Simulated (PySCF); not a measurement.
**C6H9F2N: NMR shielding calculation**

- system: C6H9F2N
- method: GIAO PBE0/pcSseg-1 NMR shielding, non-relativistic, IEF-PCM cyclohexane (PySCF 2.14.0)

The geometry comes from this level: PBE0-D3(BJ)/def2-SVP. It belongs to a series of runs on one base structure; here: solvent cyclohexane. Figures and captions count atoms from 1; the log counts them from 0 in places.

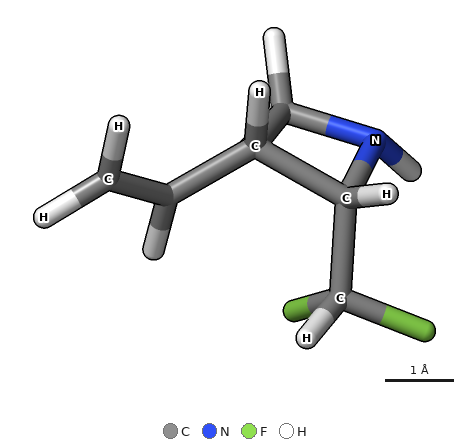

Fig. 1: The input geometry (stick view, seen at a tilt).

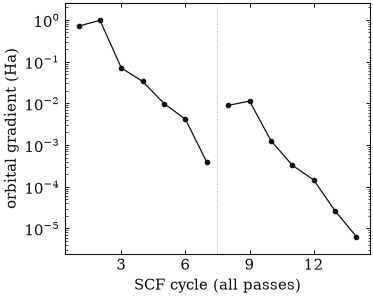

Fig. 2: Convergence of the self-consistent field: orbital gradient against the SCF cycle. The dotted line marks the change from a coarse to the final integration grid. The first 7 cycles use a coarse grid, the final grid takes over at cycle 8, and the field converges after 14 cycles in all.

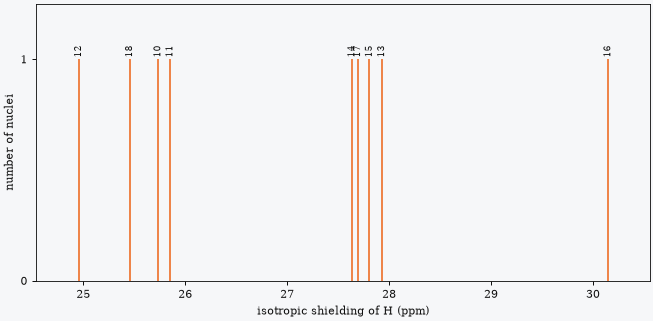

Fig. 3: Isotropic shieldings of the hydrogen nuclei in this fixed geometry, labelled by atom number; shielding grows to the right, so chemical shift grows to the left. The least shielded is H12 (25.0 ppm), the most shielded H16 (30.1 ppm).

The input and output of the run follow.

The input:
```
{"job": {"kind": "nmr", "xc": "PBE0", "basis": "pcSseg-1", "solvent": "cyclohexane", "pop": true}, "charge": 0, "multiplicity": 1}
C      2.705611    -0.427578     0.101928
C      1.408890    -0.395554     0.416203
C      0.445442     0.620037    -0.089189
C     -0.522847     1.317298     0.896216
N     -1.589016     1.197379    -0.100376
C     -0.847216     0.182625    -0.835393
C     -1.294761    -1.239971    -0.590271
F     -2.525558    -1.418789    -1.128866
F     -1.410737    -1.496277     0.739514
H      3.149406     0.315198    -0.569356
H      3.373256    -1.192149     0.507674
H      1.003623    -1.153325     1.097022
H      0.971474     1.366465    -0.701708
H     -0.673987     0.720102     1.813084
H     -0.267222     2.350602     1.183806
H     -2.513520     0.928745     0.227631
H     -0.831672     0.316095    -1.933234
H     -0.607912    -1.986761    -1.027153
```

The first line tells a small driver script what to run in PySCF; the rest is the geometry in Å.

Command:
```bash
OMP_NUM_THREADS=1 python <driver script> task.json out
```

Output:
```
coarse grid: 15336 points
cycle   1  E = -487.6991640770  dE =  1.253e+00  |g| = 7.089e-01  |ddm| = 3.749e+00
cycle   2  E = -487.6344474651  dE =  6.472e-02  |g| = 9.781e-01  |ddm| = 1.044e+00
cycle   3  E = -487.7892714134  dE = -1.548e-01  |g| = 7.049e-02  |ddm| = 6.191e-01
cycle   4  E = -487.7900852303  dE = -8.138e-04  |g| = 3.339e-02  |ddm| = 8.264e-02
cycle   5  E = -487.7903357439  dE = -2.505e-04  |g| = 9.852e-03  |ddm| = 3.638e-02
cycle   6  E = -487.7903550368  dE = -1.929e-05  |g| = 4.148e-03  |ddm| = 1.050e-02
cycle   7  E = -487.7903593318  dE = -4.295e-06  |g| = 3.874e-04  |ddm| = 3.193e-03
final grid: 149800 points
cycle   8  E = -487.8571071006  dE = -5.385e-05  |g| = 8.905e-03  |ddm| = 3.790e-02
cycle   9  E = -487.8570986288  dE =  8.472e-06  |g| = 1.133e-02  |ddm| = 1.838e-02
cycle  10  E = -487.8571258222  dE = -2.719e-05  |g| = 1.281e-03  |ddm| = 1.001e-02
cycle  11  E = -487.8571261298  dE = -3.076e-07  |g| = 3.275e-04  |ddm| = 1.135e-03
cycle  12  E = -487.8571261506  dE = -2.078e-08  |g| = 1.462e-04  |ddm| = 3.100e-04
cycle  13  E = -487.8571261555  dE = -4.846e-09  |g| = 2.651e-05  |ddm| = 1.247e-04
cycle  14  E = -487.8571261556  dE = -1.434e-10  |g| = 6.375e-06  |ddm| = 2.932e-05
converged SCF energy = -487.8571261556

GIAO shielding tensors (ppm)
atom      isotropic    diamagn.    paramagn.     s11        s22        s33       span
  0 C       57.604     253.583    -195.980    -56.637     75.349    154.099    210.736
  1 C       39.168     253.518    -214.350    -81.694     48.034    151.164    232.858
  2 C      142.138     247.024    -104.886    123.814    145.342    157.258     33.444
  3 C      129.126     248.114    -118.988    106.730    121.894    158.753     52.023
  4 N      238.548     323.767     -85.219    192.278    256.103    267.262     74.984
  5 C      118.809     251.098    -132.289    105.566    116.120    134.741     29.175
  6 C       62.901     242.393    -179.492     39.678     66.719     82.305     42.626
  7 F      327.284     470.402    -143.119    206.330    337.691    437.830    231.501
  8 F      325.939     476.065    -150.126    216.926    342.061    418.830    201.904
  9 H       25.732      30.275      -4.543     22.297     24.896     30.003      7.706
 10 H       25.850      28.189      -2.339     22.841     24.616     30.093      7.252
 11 H       24.953      31.238      -6.285     22.172     22.607     30.080      7.907
 12 H       27.927      32.453      -4.526     24.360     27.940     31.481      7.122
 13 H       27.635      30.715      -3.080     25.003     26.581     31.320      6.317
 14 H       27.807      29.354      -1.547     24.559     25.138     33.723      9.164
 15 H       30.147      32.501      -2.355     23.790     27.605     39.045     15.255
 16 H       27.691      31.062      -3.371     24.289     26.550     32.233      7.944
 17 H       25.454      28.869      -3.416     22.518     25.708     28.136      5.619
```

Results in brief:

- outcome: converged
- total energy: −487.857126 hartree
- HOMO: −6.75 eV
- LUMO: −0.03 eV
- dipole moment: 1.86 D
- isotropic shielding, C: 39.2 to 142.1 ppm
- isotropic shielding, N: 238.5 ppm
- isotropic shielding, F: 325.9 to 327.3 ppm
- isotropic shielding, H: 25.0 to 30.1 ppm
- hardware: 1 CPU thread, shared host
- wall time: 71 s
- peak memory: 1 GiB

Hardware used: one thread of AMD EPYC. The machine was shared with other jobs.
